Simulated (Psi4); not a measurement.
**C3H7NO (dimethylformamide): HSE06/6-31G(d) (spherical functions)**

Aim: the vertical singlet–triplet gap of C3H7NO (dimethylformamide) at HSE06/6-31G* (spherical functions), from 2 runs. 

The results are computed with Psi4 1.11.

1 further run of the same task is left out (set aside as unsound or not needed).

## (1) The structure to begin with

C3H7NO has 12 atoms, charge 0, and is taken as a singlet. SMILES: `CN(C)C=O`. Geometry: relaxed at PBE0-D4/def2-TZVP. This is one conformer, not always the lowest.

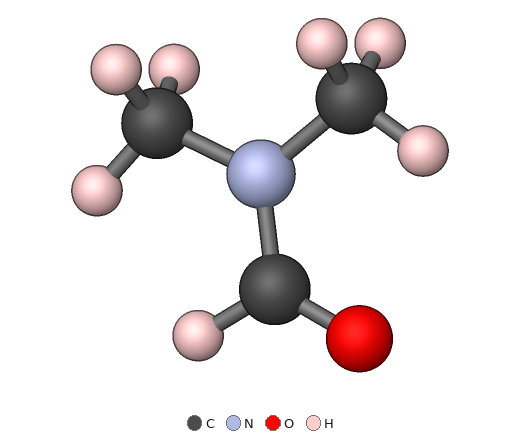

Viewed from a chosen angle; carbon dark grey, nitrogen light blue, oxygen red, hydrogen pink.

## (2) Energy and forces at HSE06/6-31G(d) (spherical functions)

Input file c3h7no.json:

```json
{
  "schema_name": "qcschema_input",
  "schema_version": 1,
  "molecule": {
    "schema_name": "qcschema_molecule",
    "schema_version": 2,
    "symbols": ["C", "N", "C", "C", "O", "H", "H", "H", "H", "H", "H", "H"],
    "geometry": [-2.34622726, -0.61416099, 0.8783825, 0.02432078, 0.27433154, -0.11572683, 2.15481691, -1.40270591, -0.01676187, 0.20849348, 2.62229735, -1.10925034, -1.49212775, 4.14356468, -1.26328191, -3.7398058, 0.88218085, 0.65509246, -2.16611747, -1.09124125, 2.8834575, -2.98064612, -2.30049589, -0.13855472, 2.5992049, -1.930582, 1.93481499, 3.80511473, -0.47296065, -0.83061022, 1.79000528, -3.13772015, -1.08513743, 2.14298722, 3.02751133, -1.79246192],
    "molecular_charge": 0,
    "molecular_multiplicity": 1,
    "fix_symmetry": "c1",
    "fix_com": true,
    "fix_orientation": true
  },
  "driver": "gradient",
  "model": {
    "method": "hse06",
    "basis": "6-31G*"
  },
  "keywords": {
    "puream": true,
    "e_convergence": 1e-09,
    "d_convergence": 1e-08,
    "scf_type": "pk",
    "dft_radial_points": 99,
    "dft_spherical_points": 590,
    "scf_properties": ["MULLIKEN_CHARGES", "LOWDIN_CHARGES", "WIBERG_LOWDIN_INDICES"]
  }
}
```

Started as:

```sh
$ psi4 --qcschema c3h7no.json -n 1 --memory 1600MB
```

stdout:

```text
[...]
  Running in c1 symmetry.
[...]
  Nuclear repulsion =  182.588957414006074
[...]
  Multiplicity = 1
[...]
  Nalpha       = 20
  Nbeta        = 20
[...]
    Number of basis functions: 84
[...]
   @RKS iter   1:  -247.96478384024394   -2.06911e-01   8.99173e-03 DIIS/ADIIS
[...]
   @RKS iter  12:  -248.24033403765475   -2.52953e-12   6.94909e-09 DIIS
[...]
    Orbital Energies [Eh]
    ---------------------
    Doubly Occupied:
       1A    -19.166633     2A    -14.415391     3A    -10.302418
       4A    -10.252889     5A    -10.239042     6A     -1.045036
       7A     -0.954854     8A     -0.742585     9A     -0.709052
      10A     -0.571296    11A     -0.518031    12A     -0.481386
      13A     -0.466669    14A     -0.410476    15A     -0.407762
      16A     -0.398786    17A     -0.383980    18A     -0.372414
      19A     -0.247331    20A     -0.237322
[...]
  @RKS Final Energy:  -248.24033403765475
   => Energetics <=
    Nuclear Repulsion Energy =            182.5889574140060745
    One-Electron Energy =                -697.8601978964927639
    Two-Electron Energy =                 293.5977768823536849
    DFT Exchange-Correlation Energy =     -26.5668704375216578
    Empirical Dispersion Energy =           0.0000000000000000
    VV10 Nonlocal Energy =                  0.0000000000000000
    Total Energy =                       -248.2403340376547192
[...]
 Multipole Moments:
 ------------------------------------------------------------------------------------
     Multipole            Electronic (a.u.)      Nuclear  (a.u.)        Total (a.u.)
 ------------------------------------------------------------------------------------
 L = 1.  Multiply by 2.5417464519 to convert [e a0] to [Debye]
 Dipole X            :         10.9091037          -10.2135350            0.6955687
 Dipole Y            :        -34.9736630           33.6781132           -1.2955499
 Dipole Z            :         11.1087857          -10.7755207            0.3332650
 Magnitude           :                                                    1.5077569
[...]
  -Total Gradient:
     Atom            X                  Y                   Z
    ------   -----------------  -----------------  -----------------
       1        0.000536531012     0.000389151571    -0.000308906983
       2       -0.000760955404     0.004067694022    -0.001425449454
       3        0.000035051578     0.000853396507    -0.000367160280
       4       -0.005403020324    -0.000228310933     0.001543307408
       5        0.007699282168    -0.006837269996     0.000674472089
       6        0.000714860978    -0.001703395149     0.000491359429
       7       -0.000081298777     0.000468844944    -0.001818593055
       8        0.000639667254     0.001551954113     0.000868620203
       9       -0.000530937901     0.000552536319    -0.001735671578
      10       -0.001676630019    -0.000723468166     0.000740378149
      11        0.000203403186     0.001643558999     0.000956062300
      12       -0.001364159017    -0.000050752398     0.000384729047
[...]
```

It took 82 s on 1 thread of Intel Xeon Platinum 8375C at 2.90GHz (Ice Lake), shared host; peak memory 1.1 GiB.

## (3) The triplet

Input file c3h7no.xyz:

```xyz
12
C3H7NO
C     -1.241570    -0.325000     0.464820
N      0.012870     0.145170    -0.061240
C      1.140280    -0.742280    -0.008870
C      0.110330     1.387660    -0.586990
O     -0.789600     2.192680    -0.668500
H     -1.979020     0.466830     0.346660
H     -1.146260    -0.577460     1.525860
H     -1.577290    -1.217370    -0.073320
H      1.375440    -1.021620     1.023860
H      2.013580    -0.250280    -0.439540
H      0.947230    -1.660410    -0.574230
H      1.134020     1.602090    -0.948530
```

Input file calc.py:

```python
import psi4

psi4.set_memory(1600000000)
psi4.set_num_threads(1)
psi4.core.set_output_file('output.dat', False)

with open('c3h7no.xyz') as f:
    atoms = ''.join(f.readlines()[2:])
molecule = psi4.geometry('0 3\n' + atoms + 'symmetry c1\nno_reorient\nno_com')

psi4.set_options({
    'reference': 'uks',
    'puream': True,
    'e_convergence': 1e-09,
    'd_convergence': 1e-08,
    'scf_type': 'pk',
    'dft_radial_points': 99,
    'dft_spherical_points': 590,
    'maxiter': 100,
})

e, wfn = psi4.gradient('hse06/6-31G*', return_wfn=True)
psi4.oeprop(wfn, 'DIPOLE', 'QUADRUPOLE', 'LOWDIN_CHARGES', title='HSE06')
print('gradient / Eh bohr^-1')
print(e.np.round(6))
print(f'energy = {wfn.energy():.10f} Eh')
```

Started as:

```sh
$ python calc.py
```

output.dat, cut to the lines that bear on the results:

```text
[...]
  Running in c1 symmetry.
[...]
  Nuclear repulsion =  182.588957340641286
[...]
  Multiplicity = 3
[...]
  Nalpha       = 21
  Nbeta        = 19
[...]
    Number of basis functions: 84
[...]
   @UKS iter   1:  -247.74919312201268    8.67998e-03   8.86389e-03 DIIS/ADIIS
[...]
   @UKS iter  29:  -248.04816610412962   -2.50111e-12   3.08847e-09 DIIS
[...]
   @S^2 Observed:                2.007702867E+00
[...]
  @UKS Final Energy:  -248.04816610412962
   => Energetics <=
    Nuclear Repulsion Energy =            182.5889573406412865
    One-Electron Energy =                -697.5914534659236779
    Two-Electron Energy =                 293.5390798422584453
    DFT Exchange-Correlation Energy =     -26.5847498211056887
    Empirical Dispersion Energy =           0.0000000000000000
    VV10 Nonlocal Energy =                  0.0000000000000000
    Total Energy =                       -248.0481661041296206
[...]
  -Total Gradient:
     Atom            X                  Y                   Z
    ------   -----------------  -----------------  -----------------
       1       -0.003593901503    -0.002798658671     0.001643840194
       2        0.025879755231     0.077927623803    -0.037187332677
       3        0.000958213767    -0.006687112728     0.001861221068
       4       -0.173681614114     0.024361401075     0.036993096154
       5        0.141297640039    -0.097779786962     0.001015416089
       6       -0.000196596038    -0.002403515412     0.001064598556
       7       -0.000552523595     0.001684904939    -0.003052178083
       8        0.000187107096     0.003465498294     0.001123661536
       9        0.001490480117     0.000537333423    -0.002664542013
      10        0.000485084104    -0.001817293428     0.000573665732
      11        0.002744791796     0.001838872257     0.000695852862
      12        0.004982565599     0.001659137989    -0.002063093465
[...]
```

The script printed:

```text
gradient / Eh bohr^-1
[[-0.003594 -0.002799  0.001644]
 [ 0.02588   0.077928 -0.037187]
 [ 0.000958 -0.006687  0.001861]
 [-0.173682  0.024361  0.036993]
 [ 0.141298 -0.09778   0.001015]
 [-0.000197 -0.002404  0.001065]
 [-0.000553  0.001685 -0.003052]
 [ 0.000187  0.003465  0.001124]
 [ 0.00149   0.000537 -0.002665]
 [ 0.000485 -0.001817  0.000574]
 [ 0.002745  0.001839  0.000696]
 [ 0.004983  0.001659 -0.002063]]
energy = -248.0481661041 Eh
```

Run time: 3.7 min. Hardware: 1 thread of Intel Xeon Platinum 8375C at 2.90GHz (Ice Lake), shared host; peak memory 1.1 GiB.

## (4) Outcome

At HSE06/6-31G* (spherical functions):

```
                                        quantity          value
                           singlet: total energy  -248.24033 Eh
                          singlet: dipole moment         3.83 D
                            singlet: HOMO energy       -6.46 eV
                            singlet: LUMO energy        0.83 eV
                          singlet: HOMO–LUMO gap        7.28 eV
               singlet: largest force on an atom     0.531 eV/Å
                           triplet: total energy  -248.04817 Eh
                          triplet: dipole moment         5.15 D
     triplet: HOMO energy (highest over α and β)       -1.13 eV
                                   triplet: ⟨S²⟩          2.008
               triplet: largest force on an atom     9.217 eV/Å
vertical energy of the triplet above the singlet       5.229 eV
```

In words: At this shape the triplet lies 5.23 eV (121 kcal/mol) above the singlet. The largest force (singlet) is 0.53 eV/Å: the shape isn't a stationary point for this species at this level. Mulliken charges (singlet) run from -0.46 on O5 to +0.33 on C4.
